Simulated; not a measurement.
TiSe: single-point calculation

The run: single-point calculation of TiSe (Pm-3m, 2 atoms in the cell). Method and program: DFT PBE+U, scalar-relativistic, plane waves, PAW, Ueff = 7 eV on Ti atom 1 d, spin-polarised.

The structure was built on a prototype by a generator; it need not be a known phase. It belongs to a series of runs on one base structure; here: from atoms, default search. Figures and captions count atoms from 1; the log counts them from 0 in places.

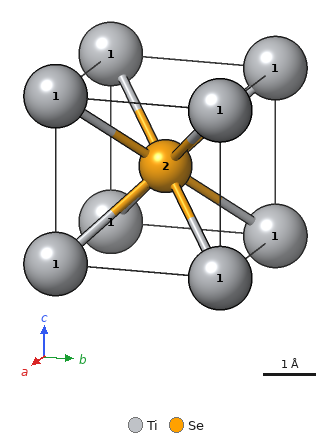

Figure 1. The structure as given in the input (ball-and-stick view of the cell of the calculation, seen slightly off an axis; atoms are numbered from 1 in the order of the input). An atom can appear more than once, as a periodic image. Near neighbours in the periodic cell (some may lie outside the picture): Ti has 8 Se at 2.95 Å; Se has 8 Ti at 2.95 Å.

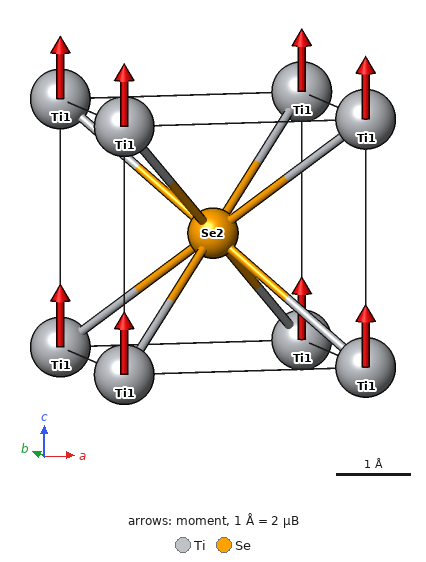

Figure 2. Magnetic moments of the sites as red arrows (ball-and-stick view of the cell of the calculation, seen slightly off an axis; atoms are numbered from 1 in the order of the input); small moments hardly show. The run is collinear, so the axis drawn is arbitrary. Site moments: Ti1 (1.75 μB). They are counted near the atoms and needn't add up to the moment of the cell.

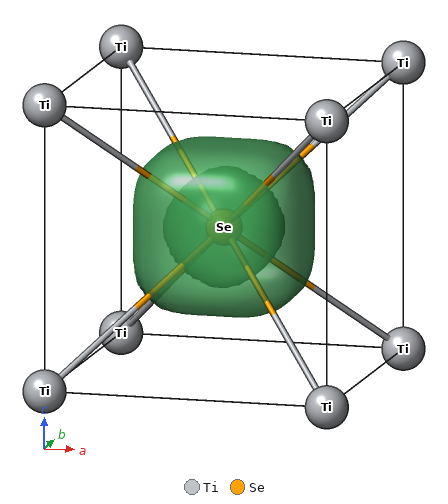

Figure 3. Isosurface of the ELF at 0.75 (green), seen slightly off an axis. Core shells and regions of very low density are left out. Sticks mark near contacts. The outline is the cell set on symmetry axes. Values along the shortest contacts: Ti–Se (2.95 Å): the ELF is about 0.45 at the midpoint (ionic bonding with no shared pair). Core electrons are frozen (PAW), so the fields are smoothed inside the atomic spheres.

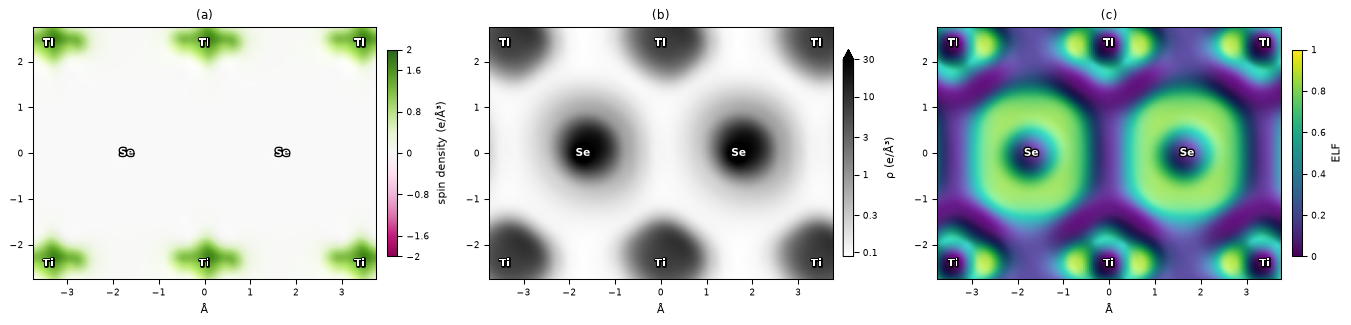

Figure 4. (a) spin density (up minus down); (b) valence pseudo-density; (c) electron localisation function on the (11̄0) plane of the conventional cell. Atoms in the plane: Ti and Se. Ti–Se (2.95 Å): ρ is about 0.19 e/Å³ halfway, with its minimum of 0.14 e/Å³ about 1.2 Å from Ti; the ELF is about 0.45 at the midpoint (a largely ionic contact). Away from the nuclei the density in this plane falls to 0.09 e/Å³ at its lowest. The strong features right at Ti lie inside the PAW spheres (semicore, d or f shells) and say nothing about bonding. The cell of the calculation (2 atoms) carries 2.0 μB net.

The input that produced these results follows, with the program's output.

The input
```yaml
crystal:
  lattice:
    - [3.40340081, 0.0, 0.0]
    - [0.0, 3.40340081, 0.0]
    - [0.0, 0.0, 3.40340081]
  atoms:
    - { symbol: Ti, position: [0.0, 0.0, 0.0], spin: 2.0 }
    - { symbol: Se, position: [0.5, 0.5, 0.5] }
basis:
  ecutwfc: 420
  ecutrho_ratio: 4
kpoints:
  mp_grid: { grid: [6, 6, 6] }
hamiltonian:
  xc: pbe
  hubbard: { sites: [{ site: 0, l: d, u_eff: 7.0 }] }
scf:
  occupations: { method: gaussian, width: 0.05 }
output:
  forces: true
  stress: true
  eigenvalues: true
  populations: true
  hubbard: { sites: [{ site: 0, l: d }] }
  write_density: true
  write_potential: true
  elf: true
  volumetric_format: npy
magnetization:
  spin_polarized: true
```

Run as:
```bash
dft run input.yaml --threads 2 --pin off --max-ram 3072MiB --backend cpu --events-out ev --progress --plain --runs-dir out
```

What the program printed
```
Ti: projections on atomic orbitals take those of the free atom [Ne] 3s2 3p6 3d2 4s2, of charge +0.00 (hamiltonian.pseudopotentials.projection_atoms); the dataset's partial waves leave at most 4.1e-7 of an orbital's norm unspanned inside its sphere
Se: projections on atomic orbitals take those of the free atom [Ar] 3d10 4s2 4p4, of charge +0.00 (hamiltonian.pseudopotentials.projection_atoms); the dataset's partial waves leave at most 2.3e-6 of an orbital's norm unspanned inside its sphere
Engine: dft, aarch64-unknown-linux-gnu
Pseudopotentials: kind: paw
Pseudopotential: Ti, paw, valence charge 12, recommended cutoff 420 eV (normal), Ti.paw
Pseudopotential: Se, paw, valence charge 16, recommended cutoff 420 eV (normal), Se.paw
Functional definition: PBE
  parameter kappa = 0.804
  parameter beta = 0.06672455060314922
  exchange = pbe_x(kappa = kappa, mu = beta*pi^2/3)
  correlation = pbe_c(beta = beta)
Crystal: 2 atoms, lattice volume = 39.422 Å³
Basis set: ecut = 420 eV, 751 PW (Γ), exchange–correlation on 48×48×48 points (8 copies of the dense FFT grid, shifted against one another)
Bands: 19, of which v1, the nominal top of the filled ones, is band 14 counted from 1 (13 counted from 0)
Symmetry: 48 space group operations
Space group: Pm-3m (ITA 221), of the structure as read, at distance tolerance 3.4e-5 Å
Magnetic group: BNS 221.92 (UNI 1594), of the structure as read, at distance tolerance 3.4e-5 Å
k-points: 20 of 216
Non-local potential: Ti, projectors of the file, l = 0: 3, l = 1: 2, l = 2: 3, l = 3: 1
Non-local potential: Se, projectors of the file, l = 0: 2, l = 1: 2, l = 2: 3, l = 3: 1
PAW form: soft (Blöchl's): semilocal exchange-correlation on the pseudo side does not see the compensation charge
PAW one-centre angular grid: Ti, 590 points (default); XC on 64 Gauss nodes
PAW one-centre angular grid: Se, 590 points (default); XC on 64 Gauss nodes
Initial density: superposition of atomic densities (chi_scale 0.1, normalization cell, long waves kept (reshape's long-wave potential 0.00 eV rms))
Starting moments: Σ|m| = 2 μB on 1 of 2 sites
Initial wavefunctions: pseudopotential atomic-orbital guess
Functional: x = pbe(κ = 0.804, μ = 0.2195149727645171), c = pbe(β = 0.06672455060314922)
SCF iter   1: F=—  HF=-7965.066775 eV  |F-HF|=—  |Δ(HF+E_count)|=         —  Δρ=7.81e-2 (↑7.81e-2 ↓3.94e-2)  dr2=8.12e0  dr2_m=2.55e-1  M=2.700 μB ∫|m|=3.092 μB  β_m=1.00  ethr=3.10e-3  ⟨swp⟩=5.3  Hψ=3086  notcnv=0
preconditioner: auto → none  [metal: Δε(μ)=0.026 eV  Ē_g=7.360 eV  σ=0.050 eV  W_gap=0.29  n_scr=6 (ndim 8)  ℏωp=18.7 eV  f_vac=0.000  D(μ)=3.47/eV (n_scr^D=32)  sad-step TF]
SCF iter   2: F=—  HF=-7964.544131 eV  |F-HF|=—  |Δ(HF+E_count)|=   5.23e-1  Δρ=3.10e-2 (↑1.93e-2 ↓3.10e-2)  dr2=1.13e0  dr2_m=1.03e-1  M=2.183 μB ∫|m|=2.937 μB  β_m=0.30  ethr=3.10e-3  ⟨swp⟩=2.8  Hψ=1631  notcnv=0  defer=34
SCF iter   3: F=—  HF=-7964.444375 eV  |F-HF|=—  |Δ(HF+E_count)|=   9.98e-2  Δρ=2.52e-2 (↑2.52e-2 ↓2.14e-2)  dr2=5.46e-2  dr2_m=1.72e-1  M=2.000 μB ∫|m|=2.754 μB  β_m=0.30  ethr=3.10e-3  ⟨swp⟩=2.4  Hψ=1058  notcnv=0  defer=34
SCF iter   4: F=—  HF=-7964.537187 eV  |F-HF|=—  |Δ(HF+E_count)|=   9.28e-2  Δρ=2.03e-2 (↑2.03e-2 ↓1.57e-2)  dr2=1.90e-2  dr2_m=1.06e-1  M=2.000 μB ∫|m|=2.686 μB  β_m=0.30  ethr=1.95e-4  ⟨swp⟩=2.8  Hψ=1626  notcnv=0  defer=36
SCF iter   5: F=—  HF=-7964.738470 eV  |F-HF|=—  |Δ(HF+E_count)|=   2.01e-1  Δρ=1.73e-2 (↑1.73e-2 ↓1.24e-2)  dr2=1.56e-2  dr2_m=6.85e-2  M=2.000 μB ∫|m|=2.658 μB  β_m=1.00  ethr=6.78e-5  ⟨swp⟩=2.5  Hψ=1467  notcnv=0  defer=36
SCF iter   6: F=—  HF=-7965.260744 eV  |F-HF|=—  |Δ(HF+E_count)|=   5.22e-1  Δρ=1.73e-2 (↑1.73e-2 ↓1.87e-3)  dr2=2.51e-2  dr2_m=2.92e-2  M=2.000 μB ∫|m|=2.566 μB  β_m=0.30  ethr=5.58e-5  ⟨swp⟩=2.4  Hψ=1658  notcnv=0  defer=32
SCF iter   7: F=—  HF=-7965.908582 eV  |F-HF|=—  |Δ(HF+E_count)|=   6.48e-1  Δρ=2.81e-2 (↑2.81e-2 ↓7.86e-3)  dr2=1.32e-1  dr2_m=3.83e-2  M=2.000 μB ∫|m|=2.451 μB  β_m=0.30  ethr=5.58e-5  ⟨swp⟩=2.2  Hψ=1265  notcnv=0  defer=34
Mixer restart at iter 7: flushing history
spin-set hold released at iteration 7 (site moments contracting): the magnetisation degrees of freedom join the quasi-Newton model from the next iteration; the mixer history was flushed
SCF iter   8: F=—  HF=-7966.341038 eV  |F-HF|=—  |Δ(HF+E_count)|=   4.32e-1  Δρ=2.19e-2 (↑2.19e-2 ↓5.26e-3)  dr2=7.39e-2  dr2_m=2.69e-2  M=2.000 μB ∫|m|=2.373 μB  β_m=0.65  ethr=5.58e-5  ⟨swp⟩=2.2  Hψ=1326  notcnv=0  defer=33
SCF iter   9: F=—  HF=-7966.945205 eV  |F-HF|=—  |Δ(HF+E_count)|=   6.04e-1  Δρ=3.70e-3 (↑2.65e-3 ↓3.70e-3)  dr2=1.22e-2  dr2_m=1.05e-3  M=2.000 μB ∫|m|=2.136 μB  β_m=0.61  ethr=5.58e-5  ⟨swp⟩=3.3  Hψ=1749  notcnv=0  defer=30
SCF iter  10: F=—  HF=-7966.946225 eV  |F-HF|=—  |Δ(HF+E_count)|=   1.02e-3  Δρ=2.12e-3 (↑2.12e-3 ↓1.06e-3)  dr2=1.48e-3  dr2_m=7.86e-4  M=2.000 μB ∫|m|=2.124 μB  β_m=0.62  ethr=4.37e-5  ⟨swp⟩=2.2  Hψ=1519  notcnv=0  defer=29
SCF iter  11: F=—  HF=-7966.947014 eV  |F-HF|=—  |Δ(HF+E_count)|=   7.88e-4  Δρ=8.33e-4 (↑8.33e-4 ↓6.91e-4)  dr2=6.89e-5  dr2_m=1.96e-4  M=2.000 μB ∫|m|=2.114 μB  β_m=0.66  ethr=5.30e-6  ⟨swp⟩=2.5  Hψ=1395  notcnv=0  defer=29
SCF iter  12: F=—  HF=-7966.947458 eV  |F-HF|=—  |Δ(HF+E_count)|=   4.45e-4  Δρ=3.28e-4 (↑3.28e-4 ↓1.56e-4)  dr2=1.36e-5  dr2_m=1.97e-5  M=2.000 μB ∫|m|=2.103 μB  β_m=0.74  ethr=2.46e-7  ⟨swp⟩=2.0  Hψ=1289  notcnv=0  defer=30
SCF iter  13: F=—  HF=-7966.947543 eV  |F-HF|=—  |Δ(HF+E_count)|=   8.46e-5  Δρ=3.53e-5 (↑2.26e-5 ↓3.53e-5)  dr2=8.32e-7  dr2_m=2.13e-7  M=2.000 μB ∫|m|=2.098 μB  β_m=0.87  ethr=4.87e-8  ⟨swp⟩=2.3  Hψ=1164  notcnv=0  defer=30
iter 14 did not close the SCF: its close was put off for a magnetic moment that had not settled (scf_convergence_deferred on its scf_iter line)
SCF iter  14: F=-7966.947543 eV  HF=-7966.947543 eV  |F-HF|=1.68e-9  |Δ(HF+E_count)|=   4.64e-7  Δρ=1.14e-5 (↑1.14e-5 ↓2.29e-6)  dr2=5.95e-8  dr2_m=1.22e-8  M=2.000 μB ∫|m|=2.098 μB  β_m=0.75  ethr=3.57e-10  ⟨swp⟩=7.5  Hψ=4581  notcnv=0
SCF iter  15: F=-7966.947543 eV  HF=-7966.947543 eV  |F-HF|=2.36e-11  |Δ(HF+E_count)|=   2.59e-8  Δρ=4.12e-6 (↑4.12e-6 ↓7.92e-7)  dr2=1.13e-8  dr2_m=1.31e-9  M=2.000 μB ∫|m|=2.098 μB  ethr=2.12e-10  ⟨swp⟩=4.5  Hψ=3819  notcnv=0
SCF 1 converged in 15 iterations: F = -7966.947543 eV  dr2 = 1.13e-8
  greatest PAW one-centre occupation: 1.000 electrons in one spin orbital (limit 2), on the Se atom at site 1 (counted from 0), in its partial waves of l = 2
Symmetry: 8 space group operations
k-points: 44 of 216
Initial density: read from a saved state, or passed on in memory by an earlier SCF of this step, an earlier step, the calling program or the single point that the run made first
Starting moments: Σ|m| = 2 μB on 1 of 2 sites; this step starts from the density that it was given
Initial wavefunctions: those read from a saved state, or passed on in memory by an earlier step or the calling program
iter 1 solved again at ethr=4.02e-11 eV; its pass at ethr=3.57e-6 eV (dr2=1.13e-8 eV) is discarded
SCF iter   1: F=—  HF=-7966.947543 eV  |F-HF|=—  |Δ(HF+E_count)|=         —  Δρ=4.12e-6 (↑4.12e-6 ↓7.92e-7)  dr2=1.13e-8  dr2_m=1.31e-9  M=2.000 μB ∫|m|=2.098 μB  ethr=4.02e-11  ⟨swp⟩=1.0  Hψ=9103  notcnv=0
preconditioner: auto → none  [insulator: Δε(μ)=0.528 eV  Ē_g=9.381 eV  σ=0.050 eV  W_gap=1.00  n_scr=6 (ndim 8)  ℏωp=18.7 eV  f_vac=0.000  D(μ)=0.00/eV (n_scr^D=0)  ε∞_Penn≈5.0]
SCF iter   2: F=—  HF=-7966.946724 eV  |F-HF|=—  |Δ(HF+E_count)|=   8.19e-4  Δρ=1.08e-4 (↑1.08e-4 ↓9.26e-5)  dr2=4.77e-6  dr2_m=6.72e-8  M=2.000 μB ∫|m|=2.098 μB  ethr=3.57e-6  ⟨swp⟩=1.0  Hψ=7353  notcnv=0
SCF iter   3: F=—  HF=-7966.947543 eV  |F-HF|=—  |Δ(HF+E_count)|=   8.19e-4  Δρ=9.07e-6 (↑9.07e-6 ↓1.73e-6)  dr2=3.70e-8  dr2_m=6.04e-9  M=2.000 μB ∫|m|=2.098 μB  ethr=3.57e-10  ⟨swp⟩=2.0  Hψ=4554  notcnv=0
SCF iter   4: F=-7966.947543 eV  HF=-7966.947543 eV  |F-HF|=1.06e-10  |Δ(HF+E_count)|=   5.13e-9  Δρ=3.96e-7 (↑2.64e-7 ↓3.96e-7)  dr2=1.33e-10  dr2_m=6.90e-12  M=2.000 μB ∫|m|=2.098 μB  ethr=2.22e-10  ⟨swp⟩=1.0  Hψ=3697  notcnv=0
SCF 2 converged in 4 iterations: F = -7966.947543 eV  dr2 = 1.33e-10
an SCF along what the orbitals of the run's state read of its open shells (or to have them read: on a GPU, or by another smearing), with 40 of the crystal's symmetry operations given up (44 k-points in place of 20), reached no lower state that the run goes on to. This is no proof of a minimum
SCF converged after 15 iterations
Magnetization: 2.0000 μB (15.0000 up, 13.0000 down)
Absolute magnetization: 2.0930 μB (∫|ρ↑−ρ↓|, with the PAW one-centre terms)
Spin contamination: 0.0078 ħ² per cell (⟨S²⟩ above its minimum at these occupations)
Per-site moments (μB) at R_I (Å): [(1.749481411545425, 1.215815518797221), (-0.04092218138641914, 1.215815518797221)]
Free energy (F): -7966.947543 eV
Harris-Foulkes:  -7966.947543 eV  (|F-HF|=2.36e-11)
Internal energy: -7966.947543 eV  (E = F + TS)
E sigma→0 (E₀):  -7966.947543 eV
Fermi energy:    12.776168 eV
--- Per-component energies (eV) ---
  E_band       = -498.757031
  E_kinetic    = 392.186807
  E_local      = -2996.373394  (includes V_loc(G=0)·N_el)
  E_nonlocal   = -583.797464
  E_hartree    = 1433.841389
  E_xc         = -202.439421
  E_vxc        = -220.992509  (∫ρ·V_xc dr)
  E_hubbard    = 1.818210  (on-site DFT+U / exact-exchange correction)
  E_vhub       = -5.145095  (the Hubbard potential's part of the band-sum identity)
  E_paw        = -2959.838170  (= ΣΔE_a)
  E_vpaw       = 47.683641  (= ΣTr[D̂ρ^β])
  E_aug_tail   = -0.000469  (compensation charges beyond the density's cutoff)
  E_ewald      = -3052.345030
  E_smearing   = -0.000000  (= −TS)
  E_closure    = -0.000000  (closes the sum)
  Σ components = -7966.947543   (vs F -7966.947543, Δ=0.00e0)
--- Forces (eV/Å), atoms counted from 1 ---
  atom   1  Ti    -0.00000000    -0.00000000    -0.00000000
  atom   2  Se     0.00000000    -0.00000000     0.00000000
  max |Σ_I F_I| component: 1.36e-30 eV/Å
--- Stress (GPa, compression-positive) ---
        9.196085      -0.000000       0.000000
        0.000000       9.196085       0.000000
        0.000000       0.000000       9.196085
  P = ⅓ Tr σ = 9.1961 GPa (91.961 kbar)
--- Band table (eV; the first three rows and the last of 40) ---
  k-point 0 ↑: bands = ["-46.1487", "-34.7675", "-34.7675", "-34.7675", "-34.7668", "-34.7668", "-22.3875", "-22.3875", "-22.3875", "-1.9977", "6.5445", "6.5445", "11.0618", "11.0618", "11.0618", "13.3987", "15.6905", "15.6905", "15.6905"]
  k-point 1 ↑: bands = ["-46.1477", "-34.7678", "-34.7678", "-34.7676", "-34.7667", "-34.7660", "-22.4090", "-22.3858", "-22.3858", "-1.7678", "6.4273", "6.6428", "9.7766", "11.1055", "11.1055", "14.7482", "15.7224", "15.8397", "15.8397"]
  k-point 2 ↑: bands = ["-46.1493", "-34.7682", "-34.7682", "-34.7676", "-34.7664", "-34.7644", "-22.4488", "-22.3823", "-22.3823", "-1.2203", "5.4824", "6.8508", "9.4781", "11.1827", "11.1827", "15.7874", "15.7980", "16.3096", "16.3096"]
  k-point 19 ↓: bands = ["-44.5301", "-34.7757", "-34.7757", "-34.7757", "-34.7691", "-34.7691", "-20.8488", "-20.8488", "-20.8488", "0.6516", "8.1427", "8.1427", "8.1427", "15.0571", "15.0571", "15.0571", "17.7383", "17.7383", "17.7383"]
Occupation matrices written to [file]
--- Löwdin populations: 2 sites ---
  site symbol       q [e]    m [muB]
     0     Ti     11.0106     2.0356
     1     Se     16.8771    -0.0586
  spilling = 0.004011 (of n_electrons = 28.000000)
--- Occupation matrices: 1 shell (run DFT+U table (all-electron-ortho-atomic); ε = 6.18e-3) ---
  Ti0 d_3D: site group Oh (m-3m)
  Ti0 d_3D up     Tr n = 2.2506  λ = 0.092 0.092 0.092 0.987 0.987  [3× xz 0.33 (T2g 1.00) T2g(1.00) | 2× z2 0.50 (Eg 1.00) Eg(1.00)]
  Ti0 d_3D dn     Tr n = 0.2584  λ = 0.018 0.018 0.074 0.074 0.074  [2× z2 0.50 (Eg 1.00) Eg(1.00) | 3× xz 0.33 (T2g 1.00) T2g(1.00)]
  Tr n, λ and their labels are of the run-group-symmetrised matrices; stabiliser: 48 of 96 elements of G0×{1,Θ} (closed), max defect 1.7e-15 at τ = 1.3e-3
```

Summary

| quantity | value |
| --- | --- |
| outcome | converged |
| space group (tolerance 0.01 Å) | Pm-3m (221) |
| electrons treated | 28 |
| free energy | −7966.9475 eV |
| Fermi energy | 12.776 eV |
| gap on the k-point mesh | 0.53 eV |
| net moment of the cell | 2.00 μB |
| integrated absolute moment | 2.09 μB |
| pressure | 9.20 GPa |
| largest force (length of the vector) | under 0.001 eV/Å |
| hardware | 2 threads of Arm Neoverse V2, 112 GiB of memory available, shared host |
| wall time | 6.4 s (CPU time 12 s) |
| peak memory | 0.47 GiB |

Remarks

The cell is under a pressure of 9.2 GPa at this level, so it is not at its equilibrium volume.
